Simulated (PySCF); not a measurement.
# NMR shielding calculation of BSi₃H₉

- system: BSi₃H₉
- method: GIAO WP04/pcSseg-2 NMR shielding, non-relativistic, gas phase (PySCF 2.14.0)

The geometry comes from this level: PBE0-D3(BJ)/def2-SVP. Figures and captions count atoms from 1; the log counts them from 0 in places.

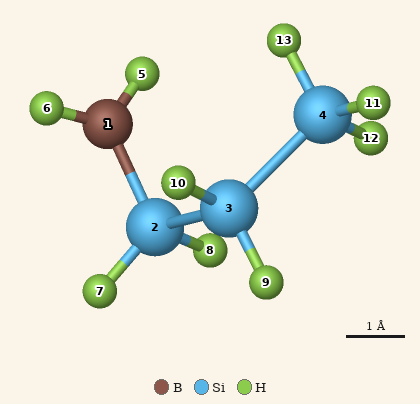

Figure 1. The structure (ball-and-stick view, seen at a tilt; atoms are numbered from 1 in the order of the input).

Input:
```
{"job": {"kind": "nmr", "xc": "WP04", "basis": "pcSseg-2", "pop": false}, "charge": 0, "multiplicity": 1}
B     -2.223440     0.468128     0.220062
Si    -1.282884    -1.021326    -0.715919
Si     0.872044    -0.931806     0.252423
Si     1.859252     1.138090    -0.236767
H     -2.119290     1.605401    -0.175237
H     -2.821836     0.274759     1.251735
H     -1.848961    -2.386768    -0.480320
H     -1.087890    -0.812110    -2.186097
H      1.712874    -2.045586    -0.290867
H      0.767357    -1.094535     1.737494
H      3.249917     1.228076     0.305387
H      1.903279     1.337896    -1.718153
H      1.034249     2.230446     0.367656
```

The first line tells a small driver script what to run in PySCF; the rest is the geometry in Å.

Machine: 1 CPU thread, shared host.

Command:
```bash
OMP_NUM_THREADS=1 python <driver script> task.json out
```

What the program printed:
```
coarse grid: 11544 points
cycle   1  E = -909.5855762116  dE = -4.204e-01  |g| = 2.829e-01  |ddm| = 2.501e+00
cycle   2  E = -909.5967922012  dE = -1.122e-02  |g| = 1.440e-01  |ddm| = 4.069e-01
cycle   3  E = -909.6006600662  dE = -3.868e-03  |g| = 4.596e-02  |ddm| = 1.590e-01
cycle   4  E = -909.6014129734  dE = -7.529e-04  |g| = 1.569e-02  |ddm| = 6.393e-02
cycle   5  E = -909.6014926158  dE = -7.964e-05  |g| = 2.247e-03  |ddm| = 1.897e-02
cycle   6  E = -909.6014941839  dE = -1.568e-06  |g| = 7.563e-04  |ddm| = 3.132e-03
final grid: 95336 points
cycle   7  E = -909.6196506827  dE = -4.509e-05  |g| = 3.741e-03  |ddm| = 2.542e-02
cycle   8  E = -909.6196507163  dE = -3.352e-08  |g| = 3.211e-03  |ddm| = 6.308e-03
cycle   9  E = -909.6196537039  dE = -2.988e-06  |g| = 4.554e-04  |ddm| = 3.604e-03
cycle  10  E = -909.6196537719  dE = -6.805e-08  |g| = 1.119e-04  |ddm| = 6.372e-04
cycle  11  E = -909.6196537756  dE = -3.651e-09  |g| = 2.214e-05  |ddm| = 1.478e-04
cycle  12  E = -909.6196537758  dE = -1.746e-10  |g| = 5.836e-06  |ddm| = 2.805e-05
```

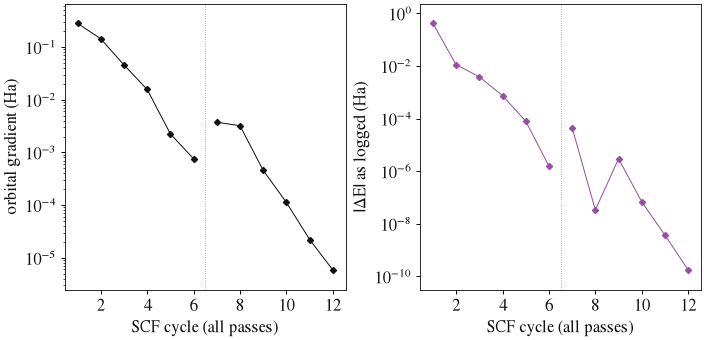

Figure 2. Convergence of the self-consistent field: orbital gradient and size of the energy change against the SCF cycle. The dotted line marks the change from a coarse to the final integration grid. The first 6 cycles use a coarse grid, the final grid takes over at cycle 7, and the field converges after 12 cycles in all.

```
converged SCF energy = -909.6196537758

GIAO shielding tensors (ppm)
atom      isotropic    diamagn.    paramagn.     s11        s22        s33       span
  0 B      -16.012     195.226    -211.238   -140.037    -40.849    132.850    272.886
  1 Si     412.810     883.577    -470.767    391.437    414.438    432.555     41.118
  2 Si     425.141     884.262    -459.121    416.749    425.550    433.124     16.375
  3 Si     413.979     882.548    -468.569    403.931    410.020    427.986     24.055
  4 H       22.872      31.591      -8.719     11.467     27.253     29.896     18.429
  5 H       22.849      30.596      -7.747     11.994     27.445     29.109     17.115
  6 H       28.145      29.569      -1.424     25.386     26.124     32.925      7.539
  7 H       28.247      30.808      -2.561     25.284     27.112     32.344      7.060
  8 H       28.429      29.976      -1.546     25.655     26.363     33.270      7.616
  9 H       28.699      31.297      -2.598     25.832     26.709     33.557      7.724
 10 H       28.347      29.198      -0.851     25.402     26.239     33.401      7.999
 11 H       28.395      30.633      -2.238     25.686     26.899     32.600      6.915
 12 H       28.649      31.598      -2.949     25.720     27.300     32.928      7.207
```

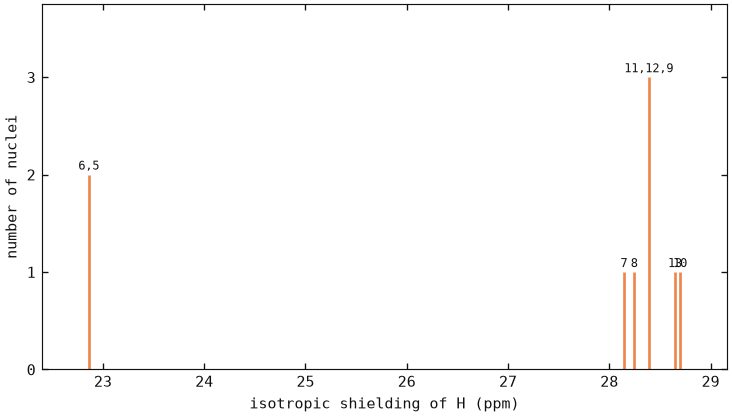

Figure 3. Isotropic shieldings of the hydrogen nuclei in this fixed geometry, labelled by atom number; shielding grows to the right, so chemical shift grows to the left. The least shielded is H6 (22.8 ppm), the most shielded H10 (28.7 ppm).

Key numbers:

```csv
quantity,value
outcome,converged
total energy,−909.619654 hartree
HOMO,−8.88 eV
LUMO,−4.18 eV
dipole moment,0.23 D
"isotropic shielding, B",−16.0 ppm
"isotropic shielding, Si",412.8 to 425.1 ppm
"isotropic shielding, H",22.8 to 28.7 ppm
wall time,36 s
peak memory,1.2 GiB
```

Hardware used: one thread of Arm Neoverse V1. The machine was shared with other jobs.
